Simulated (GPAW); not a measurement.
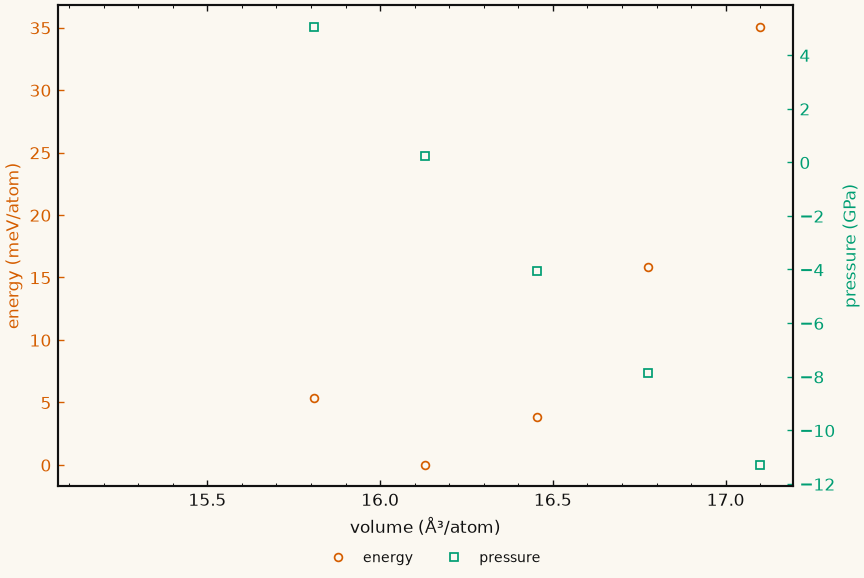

The picture above shows the energy and pressure against volume for NiMoIrPdW, space group P3m1 (No. 156) (cell built by us, not taken from a database).

The given structure:
```
CELL_PARAMETERS angstrom
4.14670 0.00000 0.00000
-2.07335 3.59115 0.00000
0.00000 0.00000 5.41629
ATOMIC_POSITIONS crystal
Ni 0.00000 0.00000 0.02221
Mo 0.66667 0.33333 0.45996
Pd 0.33333 0.66667 0.74601
Ir 0.33333 0.66667 0.25641
W 0.66667 0.33333 0.99985
```

Computed with GPAW 26.7.0: PAW DFT in plane waves, on a grid or in atomic orbitals, collinear spins; energies at scaled volumes of the given cell, shape and fractions fixed, counted from the fit's minimum, third-order Birch-Murnaghan fit. Level: PBE, collinear spin.

```
         setting                                 value
          k mesh                                 7×7×5
     occupations                           Fermi–Dirac
  smearing width                               0.05 eV
      potentials  GPAW PAW data sets (gpaw data 1.2.1)
     wave cutoff                                600 eV
program settings                              basis pw
```

The points at volume 15.16 Å³/atom and 15.49 Å³/atom are left out of the plot. What values does the calculation give there?

```json
{"volume (Å³/atom)": "15.16", "energy (meV/atom)": "48.09", "pressure (GPa)": "16.48"}
{"volume (Å³/atom)": "15.49", "energy (meV/atom)": "20.97", "pressure (GPa)": "10.44"}
```

Limits of the calculation: nickel data set pressure off other codes; shape and atomic fractions are frozen while scaling, which makes layered, chain and framework solids too stiff.

The PBE equation of state behind this (5 atoms in its input) needed 10 min of wall time on 8 MPI ranks of Arm Neoverse N1. The host was shared, so the time is rough.
